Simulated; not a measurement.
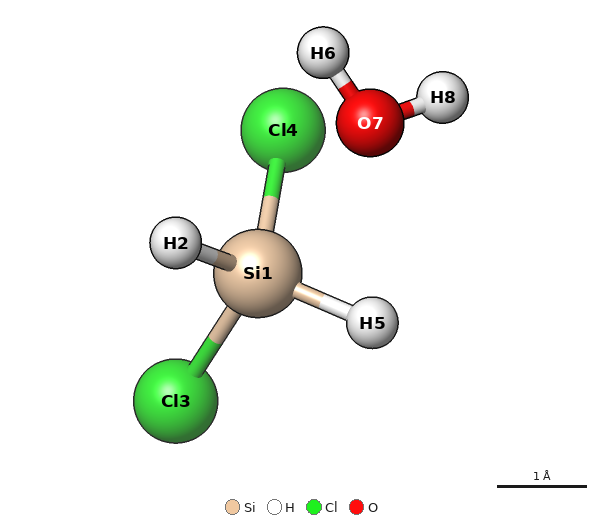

The geometry was computed by an optimisation with PBE0-D4/def2-TZVP.

Question: What is the geometry at O7?

Answer: O7 has 2 neighbours (H6 at 0.96, H8 at 0.96 Å); the arrangement is bent.

Question: What is the geometry at Si1?

Answer: Si1 has 4 neighbours (H2 at 1.47, Cl3 at 2.06, Cl4 at 2.05, H5 at 1.47 Å); the arrangement is tetrahedral.

Run time: the PBE0-D4/def2-TZVP run behind this (8 atoms in its input) took 30 s of wall time on 4 threads (processor not recorded). The program was a development build.
